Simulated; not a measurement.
# The potential step between two gates: 2H-WSSe under Hf2CS2 MXene, AC

Two oppositely charged gates put a neutral stack in a displacement field D. The voltage between them is D/ε₀ times an electrical distance, shorter than the real one because the stack screens.

**Method.** Plane waves with PAW datasets (the program's set soft_2), PBE-D3(BJ); isolated slab, charged sheets 4.5 Å from the outer atoms behind model barriers, atoms held. Voltages count from the uncharged case.

| run | D/ε₀ (V/nm) | step in an electron's potential, upper less lower gate (eV) |
| --- | --- | --- |
| run 1 | −1.810 | −1.327 |
| run 2 | 0.000 | 0.000 |
| run 3 | 0.905 | 0.663 |
| run 4 | 1.810 | 1.326 |
| run 5 | 2.714 | 1.989 |
| run 6 | 3.619 | ? |

Q: Estimate the withheld value from the rows shown.

A least-squares line through the 5 rows shown has slope 0.7329 and intercept −0.0003; no row lies more than 0.001 eV off it. The size of the slope, 0.733 nm, is the electrical distance; the sheets are 2.089 nm apart, and screening reaches beyond the outer atoms. At 3.619 it gives 0.7329 × 3.619 + (−0.0003) = 2.652 eV, beyond the rows fitted. Rounding and scatter of the rows alone allow about ±0.001 eV there.

The run itself gives 2.653 eV: a miss of +0.001 eV, or 0.0 % of the value. Screening stays linear to within 1 % over this range.

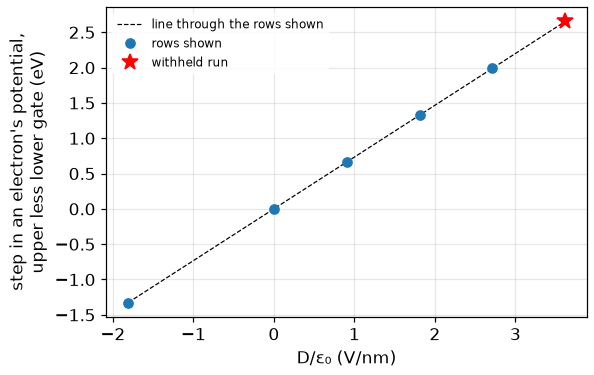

The fit and the withheld run.

**Limits.** The gates are model sheets, not atoms. Spin-orbit coupling is left out, which changes the bands of elements this heavy.

Measured cost of this study's runs, whether or not they are used above (PBE-D3(BJ), Hf2WCSeS3, 8 atoms, cutoff 420 eV), all on 4 threads of Arm Neoverse V1, shared host:

| run | k-mesh | runs | wall time |
| --- | --- | --- | --- |
| cell relaxation | 12×12×1 | 1 | 3.9 min |
| SCF, bands and DOS | 24×24×1 | 3 | 2.6 to 3.2 min each |
| SCF and bands | 24×24×1 | 3 | 3 to 3.1 min each |
